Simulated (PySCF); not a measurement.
The calculation's input:

```
{"job": {"kind": "nmr", "xc": "PBE0", "basis": "pcSseg-1"}, "charge": 0, "multiplicity": 1}
C     -2.307982     0.485983     0.147639
C     -1.079508    -0.366408    -0.125382
F     -1.051596    -1.408415     0.794781
C      0.226947     0.405717    -0.022657
Si     1.735467    -0.761849    -0.053157
C      3.220643     0.373425    -0.101909
N      4.134672     1.063216    -0.130540
H     -3.206761    -0.124000     0.096222
H     -2.242297     0.926728     1.140099
H     -2.374855     1.279529    -0.591278
H     -1.160528    -0.855894    -1.105105
H      0.223126     0.981999     0.905244
H      0.266635     1.123061    -0.843118
H      1.844288    -1.569148     1.158686
H      1.767335    -1.545956    -1.291437
```

Command:

```sh
OMP_NUM_THREADS=1 python probes_run.py task.json out
```

Geometry: GFN2-xTB.

These are results of PySCF 2.14.0, PBE0/pcSseg-1, SCF density, gas phase, non-relativistic, not measurements.

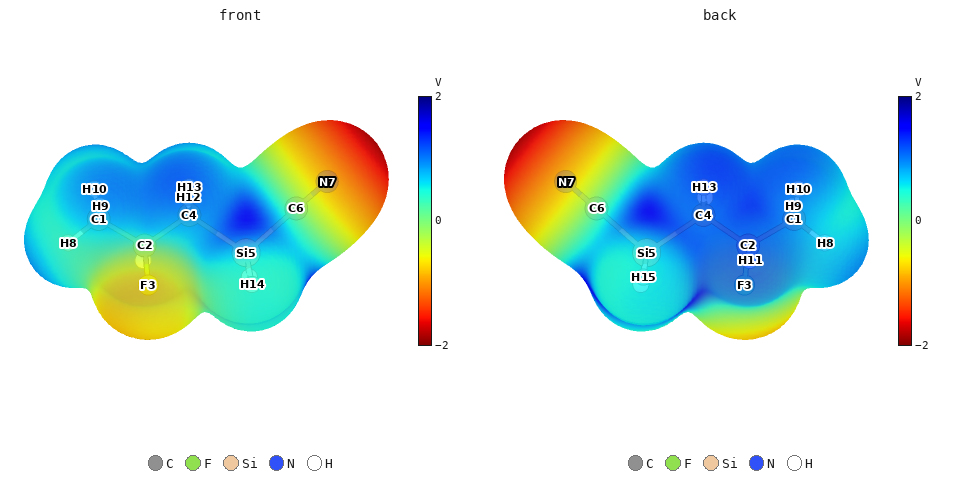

C4H8FNSi. The molecular electrostatic potential painted on the density surface at 0.002 e/bohr³, seen from the front and from behind; the colour scale runs from red (negative) to blue (positive).

### Describe the electrostatic potential map.

The most negative region (about −1.8 V, or −42 kcal/mol for a unit charge) lies over N7, the most positive (about +1.5 V, or +35 kcal/mol for a unit charge) over Si5. N7 is a likely acceptor of a hydrogen bond.

Cost: the PBE0/pcSseg-1 NMR shielding run behind this (15 atoms in its input) took 48 s on one thread of Arm Neoverse N1, with a peak memory of 0.71 GiB. The host was shared with other jobs, which can slow a run.
